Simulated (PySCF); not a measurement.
# C2H10BF3Si3: what the fields show

| atom | x (Å) | y (Å) | z (Å) |
| --- | --- | --- | --- |
| F | -2.2668 | -1.8340 | -0.7872 |
| C | -1.0287 | -1.4576 | -1.2780 |
| Si | -0.2663 | -0.1621 | -0.0407 |
| Si | -1.6568 | 1.7266 | -0.1083 |
| Si | 0.1948 | -1.3143 | 1.9500 |
| C | 1.4175 | 0.2474 | -0.9407 |
| B | 2.1899 | 1.1961 | -0.0055 |
| F | 2.0600 | 2.5148 | -0.0288 |
| F | 2.9378 | 0.7652 | 1.0014 |
| H | -1.2100 | -1.0645 | -2.2822 |
| H | -0.4489 | -2.3799 | -1.3722 |
| H | -2.3440 | 1.8909 | -1.3966 |
| H | -2.6959 | 1.6227 | 0.9207 |
| H | -0.9057 | 2.9592 | 0.1386 |
| H | 1.3047 | -2.2688 | 1.8297 |
| H | -0.9767 | -2.0744 | 2.3942 |
| H | 0.5385 | -0.3673 | 3.0145 |
| H | 1.1989 | 0.6961 | -1.9066 |
| H | 1.9479 | -0.6868 | -1.1096 |

Geometry: GFN2-xTB.

Theory: PBE0/pcSseg-1, SCF density, gas phase, non-relativistic in PySCF.

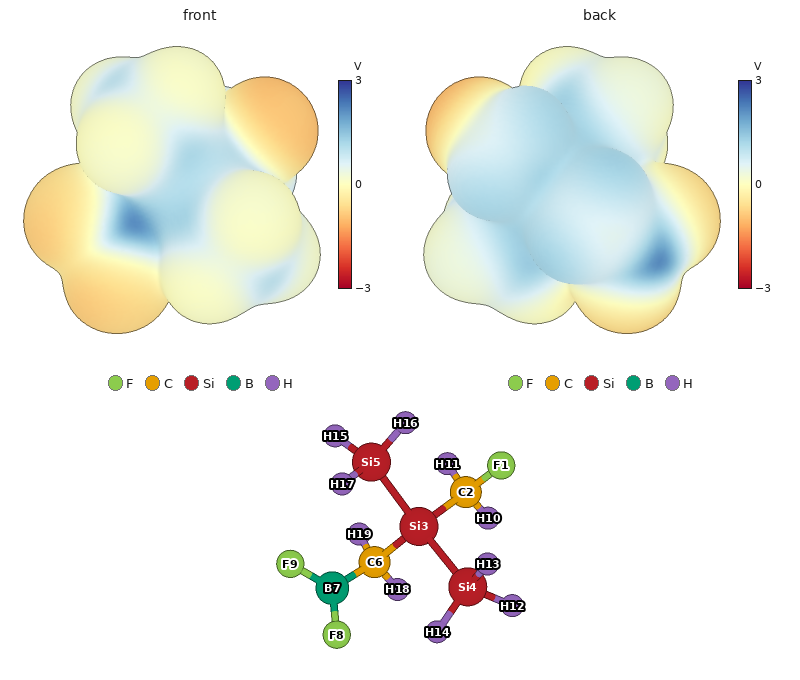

Figure 1. The molecular electrostatic potential painted on the density surface at 0.002 e/bohr³, seen from the front and from behind; red is negative and blue positive. The bare structure is drawn below in the same view.

**Describe the electrostatic potential map.**

The most negative region (about −1.0 V) lies over F1, the most positive (about +2.0 V) over Si3 and B7.

**How polar is the molecule by this calculation?**

Its dipole moment is 2.00 D.

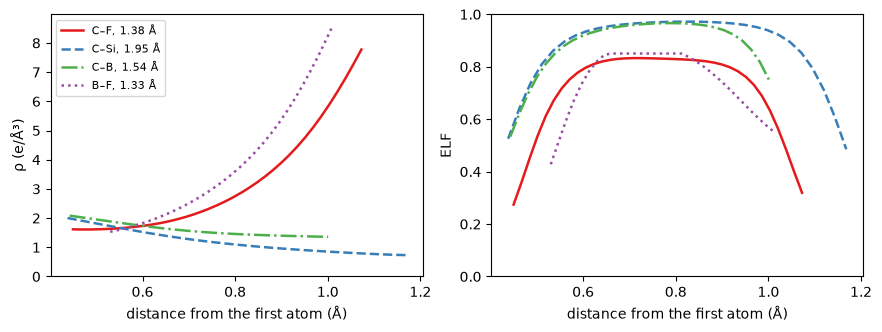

Figure 2. Total electron density and ELF along straight lines between neighbouring atoms. The curves leave out the atomic cores.

**What can be read from the curves?**

C–F (1.38 Å): the density is about 2 e/Å³ at the midpoint, with its minimum of 1.6 e/Å³ about 0.5 Å from C; the ELF peaks at about 0.85 between the atoms: a polar covalent bond.
C–Si (1.95 Å): ρ at the midpoint is about 0.88 e/Å³; the ELF peaks at about 1 between the atoms: localised, covalent bonding.
C–B (1.54 Å): ρ at the midpoint is about 1.5 e/Å³; the ELF peaks at about 0.95 between the atoms (a shared electron pair).
B–F (1.33 Å): the density is about 2.2 e/Å³ at the midpoint; the ELF peaks at about 0.85 between the atoms (a polar covalent bond).

Run time: the PBE0/pcSseg-1 NMR shielding run behind this (19 atoms in its input) took 90 s on one thread of Arm Neoverse N1, with a peak memory of 1.1 GiB. The host was shared, so the time is rough.
